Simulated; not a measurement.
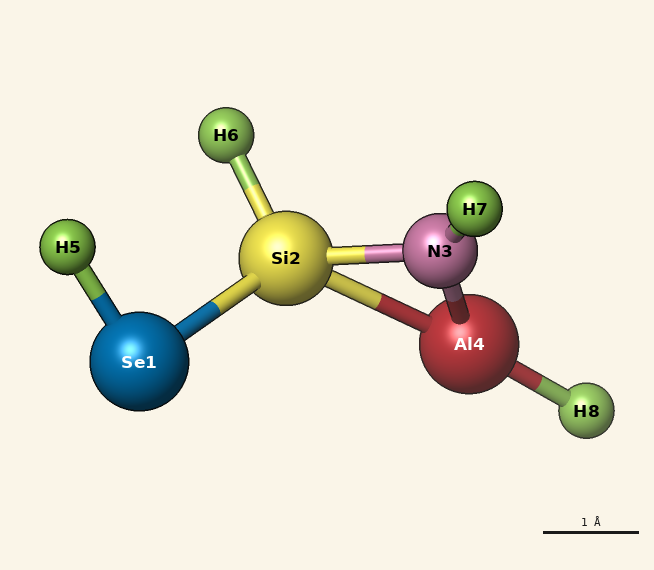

The view is orthographic, and the bar gives the scale. Computed geometry: PBE0-D4/def2-TZVP optimisation.

Give an XYZ file in the frame of the picture: x to the right, y up, z towards the viewer, origin at the mean of the atomic positions.

```xyz
8
AlH4NSeSi
Se  -2.09  -0.90   0.98
Si  -0.53   0.20  -0.29
N    1.11   0.28   0.34
Al   1.41  -0.71  -1.11
H   -2.86   0.32   1.28
H   -1.17   1.51  -0.60
H    1.47   0.72   1.17
H    2.66  -1.42  -1.76
```

Timing: the PBE0-D4/def2-TZVP relaxation behind this (8 atoms in its input) took 27 s (wall time) on 4 threads of Arm Neoverse V2. The host was shared, and the program was a development build.
